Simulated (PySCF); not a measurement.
Run report: CH₃F₃OSSi₂, EPR calculation

- system: CH₃F₃OSSi₂, multiplicity 3, SMILES F[Si](F)(F)O[C]S[SiH3]
- method: UKS BHandHLYP, IGLO-III on C F O S Si, pcH-1 on H, non-relativistic, mean-field spin-orbit, GIAO (PySCF 2.14.0)

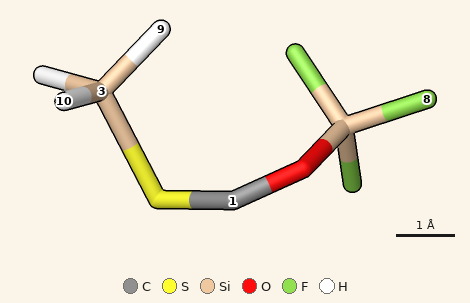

*The input geometry (stick view, seen at a tilt; atoms are numbered from 1 in the order of the input).*

Bond lengths as drawn: C–O 1.34 Å, C–S 1.72 Å, F–Si 1.59 Å, H–Si 1.49 Å, O–Si 1.64 Å and S–Si 2.19 Å.

## The input
```
{"job": {"kind": "epr", "xc": "BHandHLYP"}, "charge": 0, "multiplicity": 3}
C      1.146505    -0.550875    -1.064895
S      0.081417    -1.771260    -0.500484
Si     0.303640    -1.488210     1.659912
O      0.883198     0.735219    -1.310445
Si    -0.539902     1.547341    -1.307950
F     -1.555975     0.973522    -2.386426
F     -1.241456     1.474329     0.120438
F     -0.207780     3.061239    -1.648009
H      0.115090    -0.045765     1.972348
H      1.654268    -1.947074     2.086792
H     -0.762609    -2.320155     2.287678
```

The first line tells a small driver script what to run in PySCF; the rest is the geometry in Å.

Machine: 1 CPU thread, shared host.

Command:
```bash
OMP_NUM_THREADS=1 python <driver script> task.json out
```

## The program's output
```
UKS, coarse grid
  cycle   1  E = -1391.85434094  |g| = 7.04e-01
  cycle   2  E = -1391.85385534  |g| = 7.78e-01
  cycle   3  E = -1392.02709536  |g| = 5.04e-02
  cycle   4  E = -1392.02931019  |g| = 2.29e-02
  cycle   5  E = -1392.02990327  |g| = 1.19e-02
  cycle   6  E = -1392.03005202  |g| = 5.12e-03
  cycle   7  E = -1392.03009324  |g| = 2.24e-03
  cycle   8  E = -1392.03009999  |g| = 8.88e-04
UKS, final grid
  cycle   1  E = -1392.03002823  |g| = 7.67e-04
  cycle   2  E = -1392.03002843  |g| = 8.78e-04
  cycle   3  E = -1392.03002878  |g| = 1.58e-04
  cycle   4  E = -1392.03002885  |g| = 1.15e-04
  cycle   5  E = -1392.03002887  |g| = 2.05e-05
  cycle   6  E = -1392.03002887  |g| = 8.03e-06
E = -1392.03002887 Eh   <S^2> = 2.0132 (exact 2.0000)
g shifts (ppm)      1          2          3
  rmc          -199       -199       -199
  gc             38         21        -39
  oz_so        -341        448       1166
  total        -502        271        928
hyperfine (MHz)  atom isotope    a_iso     a_fc   dipolar eigenvalues
    0   13C     422.74     422.83    -70.11     13.35     56.76
    1   33S      23.43      23.50    -14.48     -9.33     23.81
    2  29Si     -49.88     -49.96     -9.70      4.45      5.26
    3   17O     -79.90     -79.91    -14.04     -0.15     14.19
    4  29Si     -42.47     -42.53     -4.23      1.09      3.15
    5   19F      13.30      13.28     -4.73     -4.31      9.03
    6   19F      14.59      14.57     -4.83     -4.29      9.12
    7   19F       4.94       4.95     -3.83     -0.22      4.05
    8    1H      -1.36      -1.36     -2.28     -1.34      3.62
    9    1H       1.11       1.10     -2.07     -1.35      3.42
   10    1H      16.39      16.39     -1.59     -0.72      2.31
zero-field splitting (cm-1)  D = 1.3459  E = 0.0994  (spin-spin 0.5504, spin-orbit 0.8226)
```

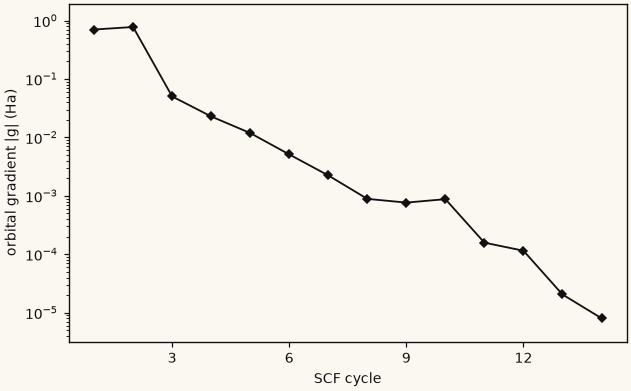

*Convergence of the self-consistent field: orbital gradient |g| against the SCF cycle.*

All cycles printed in the log are drawn one after another.

## Key numbers

- outcome: converged
- total energy: −1392.030029 hartree
- ⟨S²⟩: 2.013
- isotropic g: 2.0026
- wall time: 2.1 min
- peak memory: 1.4 GiB

Hardware: one thread of AMD EPYC 9R45. The machine was shared with other jobs.
